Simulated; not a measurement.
# 1T-MgI₂ bilayer: how its atoms lie

1T-MgI₂ bilayer; a = 4.128 Å in the plane. The picture shows the structure after relaxing cell and atoms with PBE with D3(BJ) dispersion.

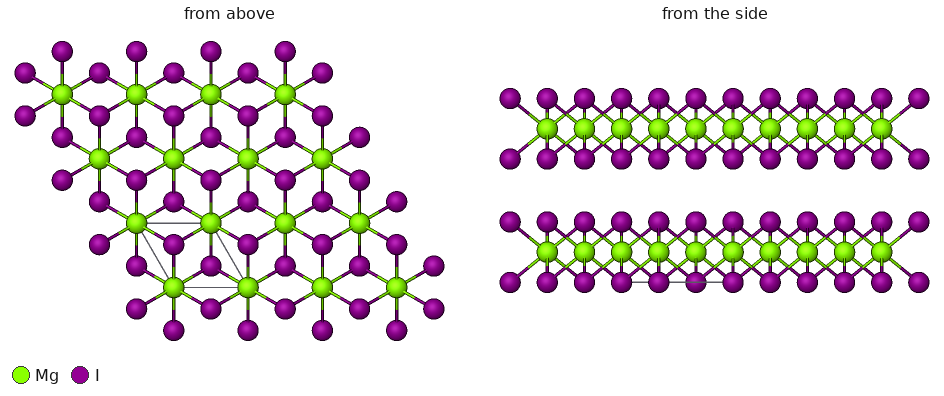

Two layers lie on one another. The gap between them, from the highest nuclei of one to the lowest of the next, measures 3.49 Å, and no bonds cross it. The closest atoms on its two sides are 4.23 Å apart. Each Mg has six I neighbours, 2.91–2.92 Å away, at the corners of a regular octahedron. Seen from above, the upper and lower neighbours of Mg show at different places, turned by about 60°, which tells the octahedron from a prism.

Cost of the run (cell relaxation, PBE-D3(BJ), MgI2, 6 atoms, k-mesh 12×12×1, cutoff 420 eV): 2.1 min of wall time on 4 threads of Intel Xeon at 2.70GHz, shared host.
